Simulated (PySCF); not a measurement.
# C₂H₇BN₂: core binding energies at several levels of theory

Aim: compute the core binding energies of C₂H₇BN₂ (`CC#[N+][BH2-]N`) at several levels, and see how far they spread and what each costs.

The runs use PySCF 2.14.0, with density-fitted response routines of our own; the level of theory stands in each step. All values are computed, except where a source is named. Atoms count from 0, in the outputs and in this text.

### 1 The molecule as given

12 atoms, charge 0, multiplicity 1; geometry from: GFN2-xTB. The atoms were then displaced at random by about 0.01 Å, so the start is not that level's minimum.

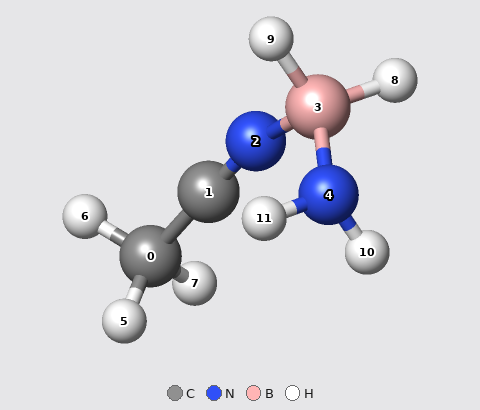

The starting geometry (carbon grey, nitrogen blue, boron pink, hydrogen white), atoms numbered; sticks join atoms by distance.

### 2 Relaxing the molecule at PBE0-D3(BJ)/def2-SVP

What the job is given:

```
{"job": {"xc": "PBE0", "basis": "def2-SVP", "d3": "d3bj", "grid": 1, "shake": 0.01, "kind": "geom"}, "charge": 0, "multiplicity": 1}
C      2.323510     0.340960     0.169800
C      0.959540    -0.087340     0.414880
N     -0.135070    -0.435760     0.596340
B     -1.617640    -0.607230     0.426740
N     -2.005780     0.187640    -0.777050
H      2.277130     1.244910    -0.489230
H      2.795500     0.632430     1.105800
H      2.889550    -0.421340    -0.322120
H     -1.787690    -1.774630     0.292360
H     -2.104940    -0.180930     1.452100
H     -1.654380    -0.123350    -1.646500
H     -1.900050     1.196360    -0.688030
```

On the command line:

```console
OMP_NUM_THREADS=1 python probes_run.py task.json out
```

This one command runs all jobs of the session in turn.

Log:

```text
step   0  E = -214.34868824  max force = 0.056269
step   1  E = -214.35638025  max force = 0.013726
step   2  E = -214.35768317  max force = 0.010939
step   3  E = -214.35872762  max force = 0.004658
step   4  E = -214.35901503  max force = 0.002901
step   5  E = -214.35913186  max force = 0.001205
step   6  E = -214.35916140  max force = 0.001035
step   7  E = -214.35916816  max force = 0.000963
step   8  E = -214.35918306  max force = 0.001192
step   9  E = -214.35919441  max force = 0.000739
step  10  E = -214.35920519  max force = 0.000490
step  11  E = -214.35920950  max force = 0.000633
step  12  E = -214.35921215  max force = 0.000470
step  13  E = -214.35921213  max force = 0.000285
optimisation converged
```

Wall time 83 s (1 thread of Arm Neoverse N1, shared host); peak memory 0.42 GiB.

The steps of the relaxation:

```
step  energy from step 0 (eV)  largest force component (eV/Å)
   0                   0.0000                          2.8935
   1                  -0.2093                          0.7058
   2                  -0.2448                          0.5625
   3                  -0.2732                          0.2395
   4                  -0.2810                          0.1492
   5                  -0.2842                          0.0620
   6                  -0.2850                          0.0532
   7                  -0.2852                          0.0495
   8                  -0.2856                          0.0613
   9                  -0.2859                          0.0380
  10                  -0.2862                          0.0252
  11                  -0.2863                          0.0326
  12                  -0.2864                          0.0242
  13                  -0.2864                          0.0147
```

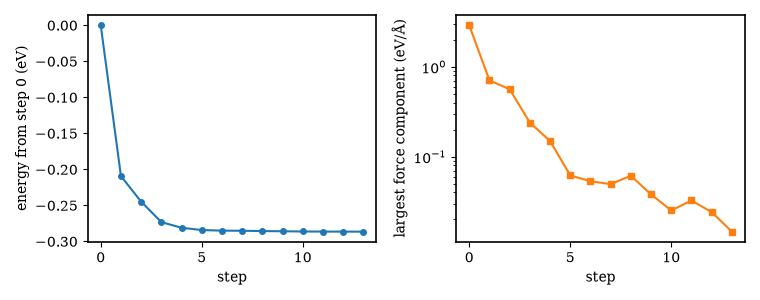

Energy and largest force along the relaxation.

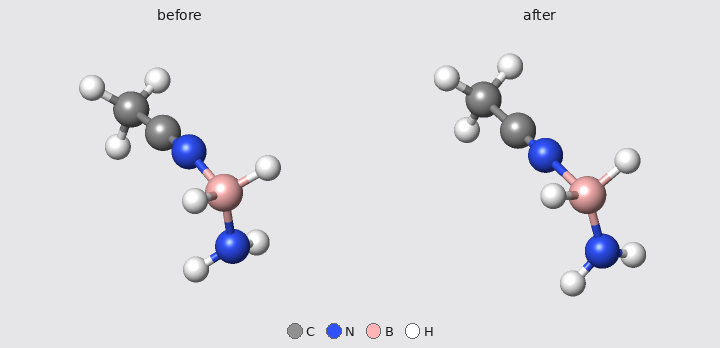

Before and after, at one scale.

Distances of close pairs at the start and the end, largest changes first:

```
  bond  before (Å)  after (Å)  change (Å)
 N2–B3       1.502      1.736      +0.234
 B3–N4       1.494      1.454      -0.040
 B3–H8       1.187      1.226      +0.038
 C0–H7       1.069      1.099      +0.030
N4–H10       0.988      1.011      +0.023
 C0–H5       1.120      1.099      -0.020
 B3–H9       1.213      1.226      +0.013
 C0–H6       1.088      1.099      +0.011
```

The end geometry stands in the next job.

```
                         at the end point                 value
  point group (found at 0.08 Å tolerance)                    C1
rotational constants (GHz, main isotopes)  20.043, 1.963, 1.855
                        dipole moment (D)                  7.35
```

### 3 X-ray photoelectron lines: SCAN, X2C

What the job is given:

```
{"job": {"kind": "xps"}, "charge": 0, "multiplicity": 1}
C      2.540207     0.378921     0.302206
C      1.130874     0.044505     0.330687
N      0.010870    -0.222926     0.351180
B     -1.687570    -0.581578     0.317035
N     -2.329821     0.090332    -0.800642
H      2.703766     1.258924    -0.336310
H      2.892412     0.605709     1.318702
H      3.120006    -0.465547    -0.097193
H     -1.612591    -1.802123     0.235399
H     -1.982763    -0.166105     1.431587
H     -2.221758    -0.249772    -1.746093
H     -2.524191     1.081630    -0.771518
```

Method: delta-SCF UKS SCAN, pcX-2 on the ionised atom, pcseg-1 elsewhere, spin-free X2C.

Log:

```text
ground state, core basis on atom 0 (C), 136 functions
  cycle   1  E = -214.63419528  |g| = 6.07e-01
  cycle   2  E = -214.17289825  |g| = 1.42e+00
  cycle   3  E = -214.71711567  |g| = 2.27e-01
  cycle   4  E = -214.72921121  |g| = 1.10e-01
  cycle   5  E = -214.73049509  |g| = 7.85e-02
  cycle   6  E = -214.73193740  |g| = 1.11e-02
  cycle   7  E = -214.73196532  |g| = 2.44e-03
  cycle   8  E = -214.73196766  |g| = 8.87e-04
  cycle   9  E = -214.73196696  |g| = 1.61e-04
  E(ground) = -214.74221619 Eh
hole in C 1s of atom 0
  cycle   1  E = -203.40735777  |g| = 1.50e+00
  cycle   2  E = -194.57016770  |g| = 3.78e+00
  cycle   3  E = -203.37577438  |g| = 1.01e+00
  cycle   4  E = -203.63090910  |g| = 8.53e-01
  cycle   5  E = -203.58979678  |g| = 7.49e-01
  cycle   6  E = -203.95245664  |g| = 1.05e-01
  cycle   7  E = -203.95694124  |g| = 6.96e-02
  cycle   8  E = -203.95956886  |g| = 1.67e-02
  cycle   9  E = -203.95974900  |g| = 5.55e-03
  cycle  10  E = -203.95977564  |g| = 2.38e-03
  cycle  11  E = -203.95978741  |g| = 1.33e-03
  cycle  12  E = -203.95979343  |g| = 7.75e-04
  cycle  13  E = -203.95979643  |g| = 4.11e-04
  E(ion) = -203.96946462 Eh   <S^2> = 0.7702   hole on atom = 1.000   binding energy = 293.142 eV
ground state, core basis on atom 1 (C), 136 functions
  cycle   1  E = -214.73681794  |g| = 5.98e-02
  cycle   2  E = -214.73654137  |g| = 4.20e-02
  cycle   3  E = -214.73618758  |g| = 5.79e-02
  cycle   4  E = -214.73690495  |g| = 1.06e-02
  cycle   5  E = -214.73693202  |g| = 4.02e-04
  cycle   6  E = -214.73693341  |g| = 1.90e-04
  E(ground) = -214.74897409 Eh
hole in C 1s of atom 1
  cycle   1  E = -203.40719268  |g| = 1.50e+00
  cycle   2  E = -198.94261548  |g| = 2.76e+00
  cycle   3  E = -203.34274442  |g| = 1.07e+00
  cycle   4  E = -203.73625860  |g| = 7.29e-01
  cycle   5  E = -203.74330347  |g| = 6.41e-01
  cycle   6  E = -203.96257067  |g| = 1.67e-01
  cycle   7  E = -203.97022447  |g| = 1.23e-01
  cycle   8  E = -203.97833631  |g| = 3.14e-02
  cycle   9  E = -203.97906362  |g| = 7.89e-03
  cycle  10  E = -203.97915346  |g| = 8.22e-03
  cycle  11  E = -203.97922354  |g| = 2.42e-03
  cycle  12  E = -203.97923288  |g| = 2.33e-03
  cycle  13  E = -203.97923699  |g| = 9.77e-04
  cycle  14  E = -203.97923785  |g| = 1.86e-04
  E(ion) = -203.99003014 Eh   <S^2> = 0.9382   hole on atom = 1.000   binding energy = 292.766 eV
ground state, core basis on atom 2 (N), 136 functions
  cycle   1  E = -214.74726609  |g| = 7.43e-02
  cycle   2  E = -214.74676070  |g| = 5.34e-02
  cycle   3  E = -214.74601340  |g| = 7.92e-02
  cycle   4  E = -214.74735696  |g| = 7.67e-03
  cycle   5  E = -214.74737245  |g| = 1.07e-03
  cycle   6  E = -214.74737164  |g| = 3.19e-04
  E(ground) = -214.75604444 Eh
hole in N 1s of atom 2
  cycle   1  E = -199.10856901  |g| = 1.86e+00
  cycle   2  E = -195.11457581  |g| = 2.80e+00
  cycle   3  E = -198.94489329  |g| = 1.23e+00
  cycle   4  E = -199.71475874  |g| = 5.12e-01
  cycle   5  E = -199.78788659  |g| = 2.50e-01
  cycle   6  E = -199.81593465  |g| = 9.36e-02
  cycle   7  E = -199.81972644  |g| = 3.60e-02
  cycle   8  E = -199.82054187  |g| = 1.52e-02
  cycle   9  E = -199.82074014  |g| = 1.20e-02
  cycle  10  E = -199.82093333  |g| = 5.14e-03
  cycle  11  E = -199.82104576  |g| = 4.58e-03
  cycle  12  E = -199.82111085  |g| = 4.28e-03
  cycle  13  E = -199.82117740  |g| = 3.97e-03
  cycle  14  E = -199.82119675  |g| = 2.91e-03
  cycle  15  E = -199.82120330  |g| = 5.36e-04
  cycle  16  E = -199.82120341  |g| = 3.49e-04
  E(ion) = -199.82959775 Eh   <S^2> = 0.8570   hole on atom = 1.000   binding energy = 406.169 eV
ground state, core basis on atom 3 (B), 136 functions
  cycle   1  E = -214.72497947  |g| = 4.89e-02
  cycle   2  E = -214.72496041  |g| = 2.41e-02
  cycle   3  E = -214.72505451  |g| = 1.51e-02
  cycle   4  E = -214.72509392  |g| = 1.04e-02
  cycle   5  E = -214.72511809  |g| = 8.62e-04
  cycle   6  E = -214.72511906  |g| = 2.75e-04
  E(ground) = -214.73713879 Eh
hole in B 1s of atom 3
  cycle   1  E = -207.17001241  |g| = 1.17e+00
  cycle   2  E = -206.32543483  |g| = 1.68e+00
  cycle   3  E = -207.36965782  |g| = 6.70e-01
  cycle   4  E = -207.49787072  |g| = 4.16e-01
  cycle   5  E = -207.56613918  |g| = 1.51e-01
  cycle   6  E = -207.57609647  |g| = 3.28e-02
  cycle   7  E = -207.57659803  |g| = 1.01e-02
  cycle   8  E = -207.57664478  |g| = 4.59e-03
  cycle   9  E = -207.57665837  |g| = 1.14e-03
  cycle  10  E = -207.57666112  |g| = 5.52e-04
  cycle  11  E = -207.57665963  |g| = 3.11e-04
  E(ion) = -207.59019371 Eh   <S^2> = 0.7695   hole on atom = 1.000   binding energy = 194.478 eV
ground state, core basis on atom 4 (N), 136 functions
  cycle   1  E = -214.74543894  |g| = 7.33e-02
  cycle   2  E = -214.74538944  |g| = 2.17e-02
  cycle   3  E = -214.74526877  |g| = 3.19e-02
  cycle   4  E = -214.74548851  |g| = 4.61e-03
  cycle   5  E = -214.74549208  |g| = 1.53e-03
  cycle   6  E = -214.74549272  |g| = 1.76e-04
  E(ground) = -214.75366362 Eh
hole in N 1s of atom 4
  cycle   1  E = -199.22838165  |g| = 1.86e+00
  cycle   2  E = -198.80048808  |g| = 1.94e+00
  cycle   3  E = -199.88183981  |g| = 3.48e-01
  cycle   4  E = -199.87148353  |g| = 3.29e-01
  cycle   5  E = -199.92000699  |g| = 5.75e-02
  cycle   6  E = -199.92136981  |g| = 1.68e-02
  cycle   7  E = -199.92153152  |g| = 3.74e-03
  cycle   8  E = -199.92154088  |g| = 1.29e-03
  cycle   9  E = -199.92154128  |g| = 6.39e-04
  cycle  10  E = -199.92154139  |g| = 2.12e-04
  E(ion) = -199.92971879 Eh   <S^2> = 0.7640   hole on atom = 1.000   binding energy = 403.380 eV
```

Run time: 49 s. Hardware: 1 thread of Arm Neoverse N1, shared host; peak memory 0.45 GiB.

Binding energies by hole, beside the orbital energy of the ground state; the difference holds orbital relaxation and, for a density functional, its self-interaction error:

```
     hole  stands for                       environment          ΔSCF (eV)  −ε (eV)   ⟨S²⟩
C1s on C0          C0      methyl carbon α to a nitrile             293.14    275.8  0.770
C1s on C1          C1             nitrilium-type carbon  292.77 (doubtful)    275.9  0.938
N1s on N2          N2  donor nitrogen of a Lewis adduct  406.17 (doubtful)    387.4  0.857
B1s on B3          B3          boron bonded to 2 N, 2 H             194.48    178.7  0.770
N1s on N4          N4         nitrogen bonded to B, 2 H             403.38    384.1  0.764
```

Doubtful: the ion did not converge, its hole moved, or its ⟨S²⟩ is well above 0.75.

### 4 Core holes by ΔSCF: B3LYP, X2C

Same as in step 3 but for these lines:

```diff
@@ -1,2 +1,2 @@
-{"job": {"kind": "xps"}, "charge": 0, "multiplicity": 1}
+{"job": {"kind": "xps", "xc": "B3LYP"}, "charge": 0, "multiplicity": 1}
 C      2.540207     0.378921     0.302206
```

Method: delta-SCF UKS B3LYP, pcX-2 on the ionised atom, pcseg-1 elsewhere, spin-free X2C.

Log:

```text
ground state, core basis on atom 0 (C), 136 functions
  cycle   1  E = -214.77266924  |g| = 5.65e-01
  cycle   2  E = -214.56377042  |g| = 1.11e+00
  cycle   3  E = -214.85159961  |g| = 1.96e-01
  cycle   4  E = -214.85853609  |g| = 8.57e-02
  cycle   5  E = -214.86001785  |g| = 2.19e-02
  cycle   6  E = -214.86013603  |g| = 3.54e-03
  cycle   7  E = -214.86013856  |g| = 8.72e-04
  cycle   8  E = -214.86013933  |g| = 1.75e-04
  E(ground) = -214.86010378 Eh
hole in C 1s of atom 0
  cycle   1  E = -203.53803860  |g| = 1.51e+00
  cycle   2  E = -198.35411643  |g| = 3.13e+00
  cycle   3  E = -203.55927533  |g| = 9.72e-01
  cycle   4  E = -203.93850752  |g| = 5.87e-01
  cycle   5  E = -204.00161646  |g| = 3.75e-01
  cycle   6  E = -204.07747265  |g| = 9.60e-02
  cycle   7  E = -204.08155039  |g| = 1.96e-02
  cycle   8  E = -204.08174210  |g| = 9.63e-03
  cycle   9  E = -204.08178657  |g| = 2.02e-03
  cycle  10  E = -204.08178923  |g| = 7.51e-04
  cycle  11  E = -204.08178967  |g| = 2.31e-04
  E(ion) = -204.08178903 Eh   <S^2> = 0.7594   hole on atom = 1.000   binding energy = 293.293 eV
ground state, core basis on atom 1 (C), 136 functions
  cycle   1  E = -214.86549523  |g| = 4.54e-02
  cycle   2  E = -214.86530908  |g| = 3.58e-02
  cycle   3  E = -214.86531403  |g| = 3.58e-02
  cycle   4  E = -214.86557567  |g| = 6.53e-03
  cycle   5  E = -214.86558665  |g| = 6.49e-04
  cycle   6  E = -214.86558578  |g| = 1.66e-04
  E(ground) = -214.86560637 Eh
hole in C 1s of atom 1
  cycle   1  E = -203.53463813  |g| = 1.51e+00
  cycle   2  E = -199.32686009  |g| = 2.75e+00
  cycle   3  E = -203.56098964  |g| = 9.98e-01
  cycle   4  E = -203.92174016  |g| = 6.23e-01
  cycle   5  E = -204.02481251  |g| = 3.83e-01
  cycle   6  E = -204.08790682  |g| = 9.68e-02
  cycle   7  E = -204.09255302  |g| = 3.29e-02
  cycle   8  E = -204.09312453  |g| = 1.14e-02
  cycle   9  E = -204.09325366  |g| = 3.76e-03
  cycle  10  E = -204.09332938  |g| = 3.95e-03
  cycle  11  E = -204.09337010  |g| = 2.73e-03
  cycle  12  E = -204.09337988  |g| = 1.44e-03
  cycle  13  E = -204.09338523  |g| = 3.89e-04
  E(ion) = -204.09345179 Eh   <S^2> = 0.8435   hole on atom = 1.000   binding energy = 293.125 eV
ground state, core basis on atom 2 (N), 136 functions
  cycle   1  E = -214.87356123  |g| = 6.00e-02
  cycle   2  E = -214.87242897  |g| = 8.06e-02
  cycle   3  E = -214.87347992  |g| = 3.72e-02
  cycle   4  E = -214.87376769  |g| = 3.06e-03
  cycle   5  E = -214.87377010  |g| = 3.97e-04
  E(ground) = -214.87372838 Eh
hole in N 1s of atom 2
  cycle   1  E = -199.24190499  |g| = 1.87e+00
  cycle   2  E = -196.69865415  |g| = 2.60e+00
  cycle   3  E = -199.40879762  |g| = 1.00e+00
  cycle   4  E = -199.86146298  |g| = 4.71e-01
  cycle   5  E = -199.93225097  |g| = 1.58e-01
  cycle   6  E = -199.93885644  |g| = 7.50e-02
  cycle   7  E = -199.94258307  |g| = 9.09e-03
  cycle   8  E = -199.94263290  |g| = 7.01e-03
  cycle   9  E = -199.94266759  |g| = 2.24e-03
  cycle  10  E = -199.94267978  |g| = 1.23e-03
  cycle  11  E = -199.94268403  |g| = 6.52e-04
  cycle  12  E = -199.94268595  |g| = 3.43e-04
  E(ion) = -199.94267646 Eh   <S^2> = 0.7717   hole on atom = 1.000   binding energy = 406.295 eV
ground state, core basis on atom 3 (B), 136 functions
  cycle   1  E = -214.85630593  |g| = 4.22e-02
  cycle   2  E = -214.85575994  |g| = 5.90e-02
  cycle   3  E = -214.85636074  |g| = 2.44e-02
  cycle   4  E = -214.85648223  |g| = 5.69e-03
  cycle   5  E = -214.85649108  |g| = 6.40e-04
  cycle   6  E = -214.85649060  |g| = 2.23e-04
  E(ground) = -214.85639185 Eh
hole in B 1s of atom 3
  cycle   1  E = -207.28537798  |g| = 1.17e+00
  cycle   2  E = -206.76848762  |g| = 1.47e+00
  cycle   3  E = -207.57332091  |g| = 5.34e-01
  cycle   4  E = -207.64599964  |g| = 3.49e-01
  cycle   5  E = -207.69425912  |g| = 9.26e-02
  cycle   6  E = -207.69764382  |g| = 2.33e-02
  cycle   7  E = -207.69789014  |g| = 4.47e-03
  cycle   8  E = -207.69790196  |g| = 1.33e-03
  cycle   9  E = -207.69790356  |g| = 3.92e-04
  E(ion) = -207.69781738 Eh   <S^2> = 0.7591   hole on atom = 1.000   binding energy = 194.795 eV
ground state, core basis on atom 4 (N), 136 functions
  cycle   1  E = -214.87302040  |g| = 5.23e-02
  cycle   2  E = -214.87301176  |g| = 1.50e-02
  cycle   3  E = -214.87298396  |g| = 1.91e-02
  cycle   4  E = -214.87305819  |g| = 3.27e-03
  cycle   5  E = -214.87306103  |g| = 9.82e-04
  cycle   6  E = -214.87306094  |g| = 1.17e-04
  E(ground) = -214.87311275 Eh
hole in N 1s of atom 4
  cycle   1  E = -199.36585507  |g| = 1.87e+00
  cycle   2  E = -199.01948693  |g| = 1.90e+00
  cycle   3  E = -200.02576103  |g| = 2.77e-01
  cycle   4  E = -200.03539564  |g| = 1.90e-01
  cycle   5  E = -200.05046044  |g| = 3.80e-02
  cycle   6  E = -200.05104235  |g| = 7.33e-03
  cycle   7  E = -200.05107264  |g| = 1.87e-03
  cycle   8  E = -200.05107560  |g| = 5.52e-04
  cycle   9  E = -200.05107575  |g| = 3.05e-04
  E(ion) = -200.05106996 Eh   <S^2> = 0.7581   hole on atom = 1.000   binding energy = 403.328 eV
```

It took 56 s on 1 thread of Arm Neoverse N1, shared host; peak memory 0.53 GiB.

Binding energies by hole, beside the orbital energy of the ground state; the difference holds orbital relaxation and, for a density functional, its self-interaction error:

```
     hole  stands for                       environment  ΔSCF (eV)  −ε (eV)   ⟨S²⟩
C1s on C0          C0      methyl carbon α to a nitrile     293.29    279.2  0.759
C1s on C1          C1             nitrilium-type carbon     293.13    279.4  0.844
N1s on N2          N2  donor nitrogen of a Lewis adduct     406.29    391.2  0.772
B1s on B3          B3          boron bonded to 2 N, 2 H     194.79    182.3  0.759
N1s on N4          N4         nitrogen bonded to B, 2 H     403.33    387.8  0.758
```

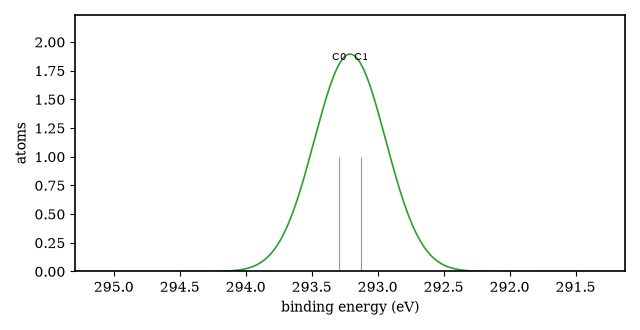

The C1s photoelectron lines, weighted by the number of atoms. Lines are broadened to a width of 0.60 eV (Gaussian).

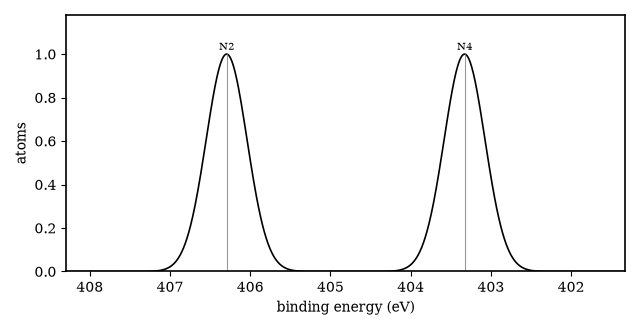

The N1s photoelectron lines, weighted by the number of atoms. Lines are broadened to a width of 0.60 eV (Gaussian).

[end of part 1 of 4]
